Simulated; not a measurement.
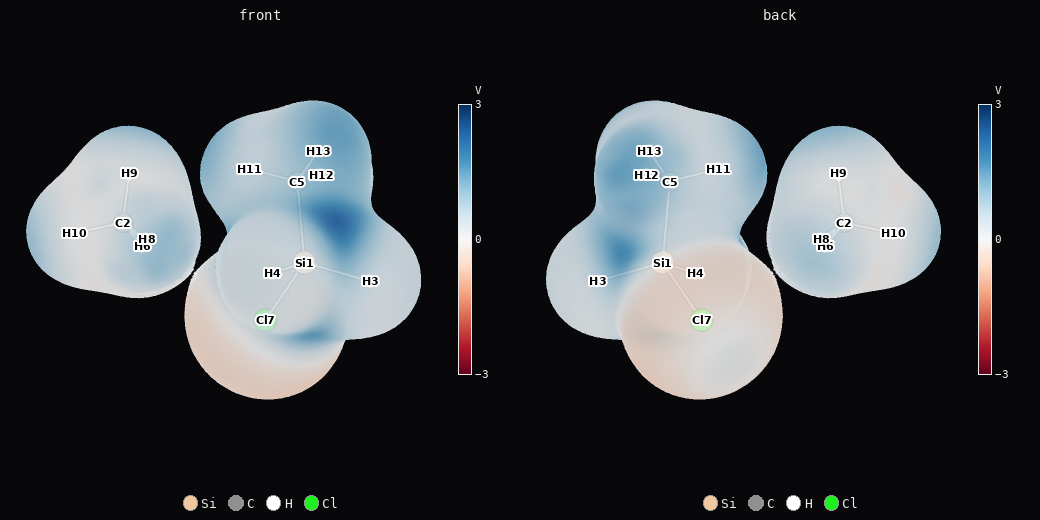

Figure. CH5ClSi···CH4. The molecular electrostatic potential painted on the density surface at 0.004 e/bohr³, seen from the front and from behind; red is negative and blue positive.

The product side of a reaction path; geometry: PBE0-D4/def2-TZVP.

Computed with RKS PBE0-D4/def2-TZVPP.

| atom | x (Å) | y (Å) | z (Å) |
| --- | --- | --- | --- |
| Si | -0.8224 | -1.5295 | -0.4126 |
| C | 0.7371 | 1.6290 | 1.5814 |
| H | -1.3060 | -2.8162 | -0.9703 |
| H | 0.0219 | -1.7947 | 0.7773 |
| C | 0.0834 | -0.5308 | -1.6885 |
| H | -0.2947 | 1.6456 | 1.2314 |
| Cl | -2.4826 | -0.4892 | 0.2339 |
| H | 0.9917 | 0.6219 | 1.9111 |
| H | 1.4061 | 1.9289 | 0.7745 |
| H | 0.8476 | 2.3211 | 2.4156 |
| H | 0.4146 | 0.4209 | -1.2689 |
| H | -0.5593 | -0.3273 | -2.5474 |
| H | 0.9626 | -1.0796 | -2.0376 |

> Describe the electrostatic potential map.

The most negative region (about −0.5 V) lies over Cl7, the most positive (about +2.0 V) over Si1. Cl7 shows a σ-hole: about +0.2 V at the tip opposite its bond, against about −0.3 V on its flanks.

Run time: the PBE0-D4/def2-TZVPP run behind this (13 atoms in its input) took 1.9 s (wall time) on 8 threads of Arm Neoverse V2. Command: `dft run in.yaml --threads 8 --pin off --events-out ev --progress --plain --max-ram 19148MiB`. The host was shared with other jobs. The program was a development build.
